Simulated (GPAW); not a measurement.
# Collinear magnetic orders of CoFeCo MgO4 CoFeCo 001 with GPAW, part 2 of 2

Wanted: the moments of CoFeCo MgO4 CoFeCo 001 and the energy of each order that was tried.

GPAW 26.7.0; PBE; plane waves with GPAW's PAW setups, scalar-relativistic.

So far. Step 2 (Start 1: ferro ++++++): After 48 cycles the largest moment stands at 2.72 μB.

### 3. Order 2, typed as antiferro +++---

Reversing part of the moments tests the sign of the couplings between them.

File order2.py:

```python
import json
import numpy as np
from ase import Atoms
from ase.parallel import paropen, parprint
from gpaw import GPAW

atoms = Atoms(['Co', 'Fe', 'Co', 'Mg', 'O', 'Mg', 'O', 'Mg', 'O', 'Mg', 'O', 'Co', 'Fe', 'Co'],
    cell=[[2.866, 0.0, 0.0],
         [0.0, 2.866, 0.0],
         [0.0, 0.0, 28.364318]],
    scaled_positions=[[0.0, 0.0, 0.211533],
         [0.5, 0.5, 0.262181],
         [0.0, 0.0, 0.312828],
         [0.5, 0.5, 0.388628],
         [0.0, 0.0, 0.388628],
         [0.0, 0.0, 0.462876],
         [0.5, 0.5, 0.462876],
         [0.5, 0.5, 0.537124],
         [0.0, 0.0, 0.537124],
         [0.0, 0.0, 0.611372],
         [0.5, 0.5, 0.611372],
         [0.5, 0.5, 0.687172],
         [0.0, 0.0, 0.737819],
         [0.5, 0.5, 0.788467]],
    pbc=True,
    magmoms=[1.8, 2.6, 1.8, 0.0, 0.0, 0.0, 0.0, 0.0, 0.0, 0.0, 0.0, -1.8, -2.6, -1.8])
atoms.calc = GPAW(mode={'name': 'pw', 'ecut': 600},
    xc='PBE',
    kpts={'size': (16, 16, 1), 'gamma': True},
    occupations={'name': 'fermi-dirac', 'width': 0.05},
    convergence={'density': 1e-05, 'energy': 1e-05},
    maxiter=200,
    mixer={'name': 'pulay', 'beta': 0.03, 'nmaxold': 8, 'weight': 100},
    symmetry={'tolerance': 1e-4},
    txt='order2.txt')
e = atoms.get_potential_energy(force_consistent=True)
res = {'free_energy': e, 'energy_sigma0': atoms.get_potential_energy(), 'fermi_energy': atoms.calc.get_fermi_level()}
res['moments'] = atoms.get_magnetic_moments().tolist()
res['total'] = atoms.get_magnetic_moment()
parprint('site moments (muB):', np.round(res['moments'], 3))
parprint(f"total moment: {res['total']:.3f} muB")
parprint(f'free energy: {e:.6f} eV')
atoms.calc.write('order2.gpw')
with paropen('results.json', 'w') as f:
    json.dump(res, f)
```

The run is started by

```bash
$ OMP_NUM_THREADS=1 mpirun -n 8 gpaw python order2.py > order2.log
```

What it wrote:

```text
site moments (muB): [ 1.871e+00  2.715e+00  1.749e+00 -5.000e-03  1.600e-02  2.000e-03
  1.000e-03 -2.000e-03 -1.000e-03  5.000e-03 -1.600e-02 -1.749e+00
 -2.715e+00 -1.871e+00]
total moment: -0.000 muB
free energy: -94.492537 eV

--- order2.txt ---
Input parameters:
  mode=PW(ecut=600),
  convergence={'density': 1e-05, 'energy': 1e-05},
  kpts=MonkhorstPack(size=(16, 16, 1), gamma=True),
  maxiter=200,
  mixer=Pulay(name='pulay', nmaxold=8, beta=0.03, weight=100, sigma=0.015, g_ss=None),
  occupations=Occupations(name='fermi-dirac', width=0.05),
  symmetry=Symmetry(tolerance=0.0001),
  xc=XC(name='PBE')

Diagonalizing LCAO Hamiltonian
Converting LCAO to pw mode
   .------.
  /|      |
 * |      |
 | |      |
 | |      |
 | |      |
 | |      |
 | |      |
 | |  Co  |
 | |      |
 | |      |
 Fe|      |
 | |  Co  |
 | |      |
 | |      |
 | |  O   |
 Mg|      |
 | |  Mg  |
 O |      |
 | |      |
 | |  O   |
 Mg|      |
 | |  Mg  |
 O |      |
 | |      |
 | |      |
 Co|      |
 | |  Fe  |
 | |      |
 | |      |
 Co|      |
 | |      |
 | |      |
 | |      |
 | |      |
 | .------.
 |/      /
 *------*

Atoms  # Å, Bohr magnetons
|    | symbol |        x |        y |         z |    initial magnetic moments |
|----|--------|----------|----------|-----------|-----------------------------|
|  0 |     Co | 0.000000 | 0.000000 |  5.999989 | ( 0.0000,  0.0000,  1.8000) |
|  1 |     Fe | 1.433000 | 1.433000 |  7.436585 | ( 0.0000,  0.0000,  2.6000) |
|  2 |     Co | 0.000000 | 0.000000 |  8.873153 | ( 0.0000,  0.0000,  1.8000) |
|  3 |     Mg | 1.433000 | 1.433000 | 11.023168 | ( 0.0000,  0.0000,  0.0000) |
|  4 |      O | 0.000000 | 0.000000 | 11.023168 | ( 0.0000,  0.0000,  0.0000) |
|  5 |     Mg | 0.000000 | 0.000000 | 13.129162 | ( 0.0000,  0.0000,  0.0000) |
|  6 |      O | 1.433000 | 1.433000 | 13.129162 | ( 0.0000,  0.0000,  0.0000) |
|  7 |     Mg | 1.433000 | 1.433000 | 15.235156 | ( 0.0000,  0.0000,  0.0000) |
|  8 |      O | 0.000000 | 0.000000 | 15.235156 | ( 0.0000,  0.0000,  0.0000) |
|  9 |     Mg | 0.000000 | 0.000000 | 17.341150 | ( 0.0000,  0.0000,  0.0000) |
| 10 |      O | 1.433000 | 1.433000 | 17.341150 | ( 0.0000,  0.0000,  0.0000) |
| 11 |     Co | 1.433000 | 1.433000 | 19.491165 | ( 0.0000,  0.0000, -1.8000) |
| 12 |     Fe | 0.000000 | 0.000000 | 20.927733 | ( 0.0000,  0.0000, -2.6000) |
| 13 |     Co | 1.433000 | 1.433000 | 22.364329 | ( 0.0000,  0.0000, -1.8000) |

Unit cell  # Å
| periodic |        x |        y |         z |   lengths |    angles |
|----------|----------|----------|-----------|-----------|-----------|
|      yes | 2.866000 | 0.000000 |  0.000000 |  2.866000 | 90.000000 |
|      yes | 0.000000 | 2.866000 |  0.000000 |  2.866000 | 90.000000 |
|      yes | 0.000000 | 0.000000 | 28.364318 | 28.364318 | 90.000000 |

Number of symmetries: 8

BZ-sampling:
  Number of BZ points: 256
  Number of IBZ points: 45

  Monkhorst-Pack size: [16, 16, 1]
  Monkhorst-Pack shift: [0.03125, 0.03125, 0.0]

Plane wave coefficients: 7826
Cutoff: 600.0 eV

Spin-components: 2 (collinear spins)
Bands:           74
Projectors:      76
Spin-degeneracy: 1
Datatype:        complex128

Parallelization:
  kpt:    8
  domain: 1
  band:   1

Density:
  Valence electrons: 116.0
  Components: 2
  Grid points: [ 18  18 162]
  Charge: 0.0  # |e|

Potential:
  Grid points: [ 18  18 162]

[... setups left out ...]
Reference energy: -250811.737582  # eV

eigensolver:
  PPCG
  Converge bands: occupied
  niter=2

density mixing:
  Pulay-Mixer
  Linear mixing parameters: 0.03
  Old densities: 8
  Fourier metric: weight=100, sigma=0.015

occupation numbers:
  Fermi-Dirac:
    width: 0.0500  # eV

poisson solver:
  ecut: 4800.0  # eV

xc functional:
  name: PBE with 2 nearest neighbor stencil

convergence criteria:
- Maximum integral of absolute [dens]ity change: 1e-05 electrons / valence electron
- Maximum [total energy] change in last 3 cyles: 1e-05 eV / valence electron
- Maximum integral of absolute [eigenst]ate change: 4e-08 eV^2 / valence electron
maximum number of iterations: 200

SCF iterations
|iter     |      energy | eigst |  dens |  magmom |
|---------|-------------|-------|-------|---------|
|iter:   1|       0s | -100.747418 | +0.50 |       |  -0.0000|
|iter:   2|      15s |  -99.629882 | -0.80 | -0.94 |  +0.0000|
|iter:   3|      30s |  -98.908744 | -1.56 | -0.98 |  -0.0000|
|iter:   4|      44s |  -94.435233 | -0.27 | -1.01 |  +0.0000|
|iter:   5|      59s |  -94.195894 | -1.01 | -1.25 |  -0.0000|
|iter:   6|      74s |  -94.143711 | -2.22 | -1.31 |  +0.0000|
|iter:   7|      89s |  -94.164013 | -1.48 | -1.37 |  -0.0000|
|iter:   8|     104s |  -94.193376 | -2.60 | -1.48 |  +0.0000|
|iter:   9|     118s |  -94.419502 | -1.77 | -1.50 |  -0.0002|
|iter:  10|     133s |  -94.422861 | -2.56 | -1.82 |  +0.0009|
[... 27 iterations left out ...]
|iter:  38|     531s |  -94.453955c| -7.66c| -4.12 |  +0.0000|
|iter:  39|     538s |  -94.453955c| -7.58c| -4.17 |  -0.0000|
|iter:  40|     545s |  -94.453956c| -7.54c| -4.15 |  -0.0000|
|iter:  41|     560s |  -94.453957c| -7.42c| -4.22 |  -0.0000|
|iter:  42|     567s |  -94.453957c| -8.09c| -4.36 |  -0.0000|
|iter:  43|     574s |  -94.453957c| -7.88c| -4.41 |  -0.0000|
|iter:  44|     581s |  -94.453957c| -7.85c| -4.52 |  -0.0000|
|iter:  45|     588s |  -94.453957c| -7.84c| -4.65 |  -0.0000|
|iter:  46|     595s |  -94.453957c| -7.66c| -4.78 |  -0.0000|
|iter:  47|     602s |  -94.453956c| -7.80c| -5.02c|  -0.0000|

Converged in 47 steps
Energy contributions relative to reference atoms: (reference = -250811.737582)

Energy contributions:
  Kinetic:         114.464609
  Coulomb:         -93.261861
  Zero:              0.158431
  External:          0.000000
  Xc:             -115.776555
  Entropy:          -0.077162
  Spinorbit:         0.000000
  ----------------------------
  Free energy:     -94.492537
  Extrapolated:    -94.453956

dipole moment: (-46.646506, -46.646506, -0.000315)  # |e|*Ang

Total magnetic moment: (0.000000, 0.000000, -0.000000)

Local magnetic moments
|        x |        y |         z |
|----------|----------|-----------|
| 0.000000 | 0.000000 |  1.870818 |  # Co   0
| 0.000000 | 0.000000 |  2.715077 |  # Fe   1
| 0.000000 | 0.000000 |  1.748517 |  # Co   2
| 0.000000 | 0.000000 | -0.005429 |  # Mg   3
| 0.000000 | 0.000000 |  0.015586 |  # O    4
| 0.000000 | 0.000000 |  0.001514 |  # Mg   5
| 0.000000 | 0.000000 |  0.001024 |  # O    6
| 0.000000 | 0.000000 | -0.001514 |  # Mg   7
| 0.000000 | 0.000000 | -0.001024 |  # O    8
| 0.000000 | 0.000000 |  0.005429 |  # Mg   9
| 0.000000 | 0.000000 | -0.015586 |  # O   10
| 0.000000 | 0.000000 | -1.748517 |  # Co  11
| 0.000000 | 0.000000 | -2.715077 |  # Fe  12
| 0.000000 | 0.000000 | -1.870818 |  # Co  13

Fermi level: 4.031
Eigenvalues  # (at kpt = [0.000, 0.000, 0.000])
| band index |      eig [eV] | occ [0-1] |      eig [eV] | occ [0-1] |
|------------|---------------|-----------|---------------|-----------|
|          0 |       -71.422 |     1.000 |       -71.422 |     1.000 |
|        ... |               |           |               |           |
|         51 |         3.116 |     1.000 |         3.116 |     1.000 |
|         52 |         3.116 |     1.000 |         3.116 |     1.000 |
|         53 |         3.358 |     1.000 |         3.358 |     1.000 |
|         54 |         3.509 |     1.000 |         3.509 |     1.000 |
|         55 |         3.509 |     1.000 |         3.509 |     1.000 |
|         56 |         3.771 |     0.994 |         3.771 |     0.994 |
|         57 |         3.771 |     0.994 |         3.771 |     0.994 |
|         58 |         3.834 |     0.981 |         3.834 |     0.981 |
|         59 |         4.222 |     0.021 |         4.222 |     0.021 |
|         60 |         4.422 |     0.000 |         4.422 |     0.000 |
|         61 |         4.662 |     0.000 |         4.662 |     0.000 |
|         62 |         5.052 |     0.000 |         5.052 |     0.000 |
|         63 |         5.205 |     0.000 |         5.205 |     0.000 |
|         64 |         5.205 |     0.000 |         5.205 |     0.000 |
|         65 |         5.512 |     0.000 |         5.512 |     0.000 |
|         66 |         5.663 |     0.000 |         5.663 |     0.000 |
|        ... |               |           |               |           |
|         73 |        10.540 |     0.000 |        10.540 |     0.000 |

No gap
No difference between direct/indirect transitions
```

The job ended after 10 min (8 MPI ranks of Arm Neoverse V2, shared host; peak memory 3.4 GiB; 84 min of CPU time).

Spin moment in the augmentation sphere by atom:

| atom | spin moment in the augmentation sphere (μB) |
| --- | --- |
| Co1 | 1.87 |
| Fe2 | 2.72 |
| Co3 | 1.75 |
| Mg4 | -0.01 |
| O5 | 0.02 |
| Mg6 | 0.00 |
| O7 | 0.00 |
| Mg8 | 0.00 |
| O9 | 0.00 |
| Mg10 | 0.01 |
| O11 | -0.02 |
| Co12 | -1.75 |
| Fe13 | -2.72 |
| Co14 | -1.87 |

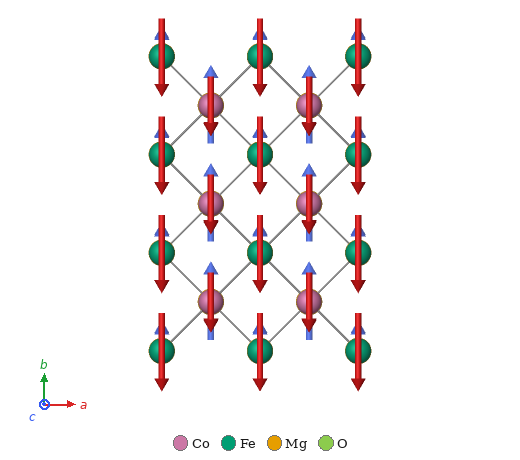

Spin moment in the augmentation sphere as arrows, the longest 2.72 μB. Up and down stand for the sign. Arrows give size and sign along the axis of quantisation, drawn up and down the page. The two directions have two colours. O lies hidden behind other atoms in this view. 2×3×1 cells are drawn. Some periodic images of atoms are drawn too.

Read from the output:

| Item | Value |
| --- | --- |
| magnetization | 0 μB |
| final state | antiferromagnetic |

It lies level with the first start, and its largest moment is 2.72 μB against 2.72 μB.

### 4. The states side by side

These are free energies at a smearing of 0.05 eV, so its entropy term is in the differences. They are divided by the number of seeded atoms, so that cells of unlike size compare.

Orders:

| start | final state | typed order kept | energy over the lowest (meV a seeded atom) | largest site moment (μB) | net moment (μB a primitive cell) | mesh matched | CPU time (s) |
| --- | --- | --- | --- | --- | --- | --- | --- |
| ferro ++++++ | ferromagnetic | yes | 0 | 2.715 | 12.61 | yes | 5702 |
| antiferro +++--- | antiferromagnetic | yes | 2.29e-4 | 2.715 | 0 | yes | 5016 |

### 5. Results

| Item | Value |
| --- | --- |
| lowest state found | ferromagnetic (typed ferro ++++++) |
| largest site moment | 2.72 μB |
| next state | antiferromagnetic, 2.3e-4 meV a seeded atom higher |

What this shows: The lowest state found is ferromagnetic, reached from the start ferro ++++++, with moments up to 2.72 μB. The two lowest states lie so close that the mesh, the functional or spin–orbit coupling could swap them. Only 2 starts are shown; other collinear patterns, canted and longer-period orders are not.

[Logs and program files are shortened in this print: banners, set-up blocks, solver, clock and traceback lines can be left out without a mark of their own.]

[Logs are printed without paths, hosts, clocks, repeated set-up lines and the standing remarks that a program may print on its own settings, such as how far it seeks lower states.]

[Hosts, paths, dates, database ids (printed as entryN), source tags and the programs' standing remarks are cut or masked in the printed files.]

[Where a cell is said to come from a database of computed structures, the database is the Materials Project.]
